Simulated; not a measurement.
**Frequency calculation of C2H9NSi**

- system: C2H9NSi, SMILES CN(C)[SiH3]
- method: HF/3-21G, RHF

The geometry was optimised with HF/3-21G. Figures and captions count atoms from 1; the log counts them from 0 in places.

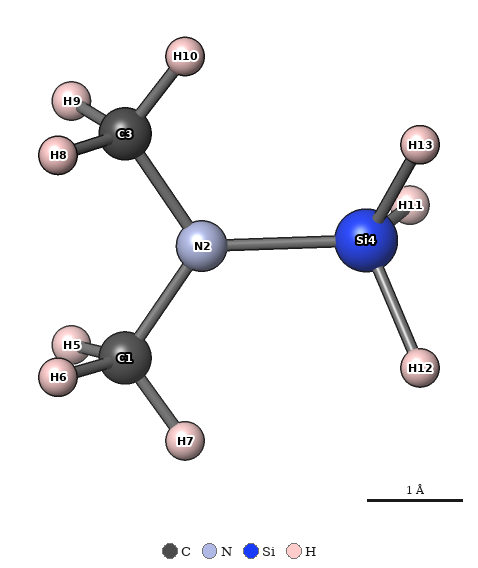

*The structure as given in the input (ball-and-stick view, seen at a tilt; atoms are numbered from 1 in the order of the input).*

### Input
```yaml
crystal:
  periodic: [false, false, false]
  atoms:
    - {symbol: C, position_ang: [-0.851063, 1.078722, -0.593510]}
    - {symbol: N, position_ang: [-0.013884, 0.075369, 0.066099]}
    - {symbol: C, position_ang: [1.285666, 0.598217, 0.490920]}
    - {symbol: Si, position_ang: [-0.414411, -1.624180, 0.102257]}
    - {symbol: H, position_ang: [-0.421139, 1.409288, -1.537552]}
    - {symbol: H, position_ang: [-0.965587, 1.950373, 0.045626]}
    - {symbol: H, position_ang: [-1.838568, 0.679898, -0.793419]}
    - {symbol: H, position_ang: [1.149993, 1.474631, 1.119312]}
    - {symbol: H, position_ang: [1.904461, 0.886296, -0.357269]}
    - {symbol: H, position_ang: [1.825929, -0.144167, 1.066397]}
    - {symbol: H, position_ang: [0.015730, -2.411756, -1.093892]}
    - {symbol: H, position_ang: [-1.892275, -1.764424, 0.209829]}
    - {symbol: H, position_ang: [0.235249, -2.242865, 1.289901]}
basis:
  gaussian:
    orbitals: 3-21G.json
phonons:
  temperatures: {t_min: 298.15, t_max: 298.15, t_step: 1}
hamiltonian:
  xc: hf
```

Machine: 1 thread of Arm Neoverse V2, 24 GiB of memory available, shared host.

Launch command:
```bash
dft run in.yaml --threads 1 --pin off --max-ram 3480MiB --events-out events.jsonl --progress --plain --runs-dir runs
```

### What the program printed
```
Functional definition: HF
  name "HF"
  exchange = exact_x
  correlation = 0
763 factors; integrals over basis functions are off by at most 5.0e-4 eV
mean field evaluation 1: about -11483.6967 eV, gradient 2.3e1 eV
mean field evaluation 2: about -11483.6929 eV, gradient 2.3e1 eV
mean field evaluation 4: about -11485.0440 eV, gradient 3.2e0 eV
mean field evaluation 8: about -11485.0657 eV, gradient 7.2e-3 eV
mean field -11485.06570586 eV, -422.0683798331 hartree, gradient 8.5e-6 eV, S^2 0.000000; 0 other end points of the search recorded, 0 dependent functions left out
the calculation of the forces begins
reference -11485.06570586 eV, -422.0683798331 hartree; 21, 21 occupied and 37, 37 virtual orbitals, 763 factors
these checks for a lower state are left out or cut short: stability, starts, cluster_reference, orbital_swaps, neighbouring_geometries, increment
763 factors; integrals over basis functions are off by at most 5.0e-4 eV
mean field evaluation 16: about -11485.0655 eV, gradient 2.6e-6 eV
mean field -11485.06551400 eV, -422.0683727824 hartree, gradient 2.6e-6 eV, S^2 0.000000; 0 other end points of the search recorded, 0 dependent functions left out
[... from here on the field's lines of each further geometry are left out, up to the last ...]
the calculation of the forces begins
reference -11485.06566633 eV, -422.0683783804 hartree; 21, 21 occupied and 37, 37 virtual orbitals, 763 factors
these checks for a lower state are left out or cut short: stability, starts, cluster_reference, orbital_swaps, neighbouring_geometries, increment
763 factors; integrals over basis functions are off by at most 5.0e-4 eV
mean field evaluation 544: about -11485.0657 eV, gradient 2.6e-6 eV
mean field -11485.06566558 eV, -422.0683783530 hartree, gradient 2.6e-6 eV, S^2 0.000000; 0 other end points of the search recorded, 0 dependent functions left out
the calculation of the forces begins
reference -11485.06566558 eV, -422.0683783530 hartree; 21, 21 occupied and 37, 37 virtual orbitals, 763 factors
Total energy: -11485.06570586 eV, -422.0683798331 hartree
Atom 0 at    -0.851063     1.078722    -0.593510 Å, force    -0.001088     0.000630     0.000238 eV/Å
Atom 1 at    -0.013884     0.075369     0.066099 Å, force    -0.000177    -0.001239    -0.000163 eV/Å
Atom 2 at     1.285666     0.598217     0.490920 Å, force     0.000566     0.000225     0.001123 eV/Å
Atom 3 at    -0.414411    -1.624180     0.102257 Å, force     0.000057     0.000603     0.000155 eV/Å
Atom 4 at    -0.421139     1.409288    -1.537552 Å, force    -0.000054    -0.000075     0.000145 eV/Å
Atom 5 at    -0.965587     1.950373     0.045626 Å, force     0.000089    -0.000572    -0.000552 eV/Å
Atom 6 at    -1.838568     0.679898    -0.793419 Å, force     0.000685     0.000354    -0.000037 eV/Å
Atom 7 at     1.149993     1.474631     1.119312 Å, force     0.000188    -0.000585    -0.000502 eV/Å
Atom 8 at     1.904461     0.886296    -0.357269 Å, force    -0.000089    -0.000047     0.000095 eV/Å
Atom 9 at     1.825929    -0.144167     1.066397 Å, force    -0.000208     0.000558    -0.000487 eV/Å
Atom 10 at     0.015730    -2.411756    -1.093892 Å, force     0.000072     0.000193    -0.000071 eV/Å
Atom 11 at    -1.892275    -1.764424     0.209829 Å, force    -0.000200     0.000013    -0.000057 eV/Å
Atom 12 at     0.235249    -2.242865     1.289901 Å, force     0.000158    -0.000059     0.000112 eV/Å
Dipole moment:     0.063949     0.191128    -0.041316 e Å
Vibrations: 93.94 145.34 220.15 275.14 308.72 400.39 688.46 761.46 763.66 984.53 1068.01 1071.25 1100.12 1179.49 1232.27 1281.90 1283.12 1442.21 1610.35 1639.32 1664.63 1673.12 1692.93 1707.27 2223.04 2268.71 2279.27 3146.11 3152.34 3189.99 3190.38 3242.31 3244.94 cm⁻¹, zero-point energy 3.113545 eV
```

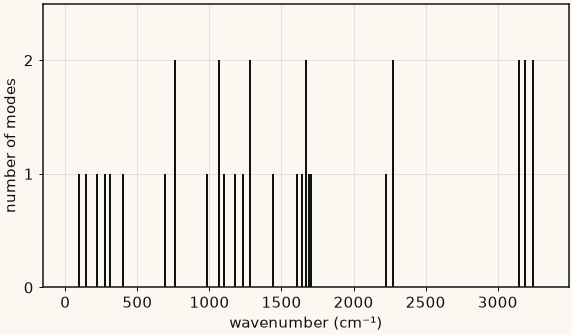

*Harmonic vibrational wavenumbers from the force constants; neighbouring modes closer than 14 cm⁻¹ are counted in one stick.*

33 modes from 94 to 3245 cm⁻¹, none imaginary.

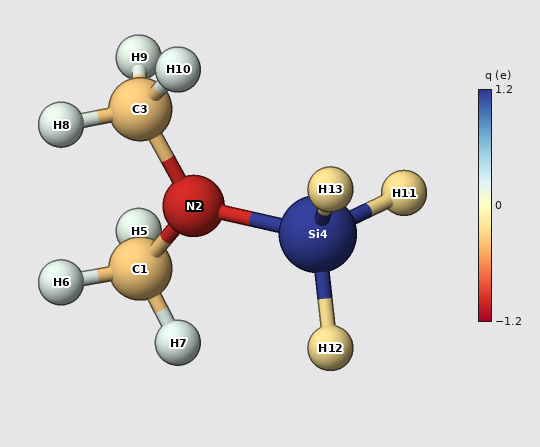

*Mulliken charges, as the colour of each atom (ball-and-stick view, seen at a tilt; atoms are numbered from 1 in the order of the input; Mulliken charges depend strongly on the basis).*

By element: C −0.32, N −0.98, Si +1.16 and H −0.24 to +0.20 e.

### Key numbers

- outcome: converged
- total energy: −422.068380 hartree
- basis functions: 58
- largest force: 0.001 eV/Å
- zero-point energy: 0.114421 hartree
- dipole moment: 0.99 D
- wavenumbers, lowest and highest: 94 and 3245 cm⁻¹
- wall time: 39 s
- peak memory: 0.1 GiB
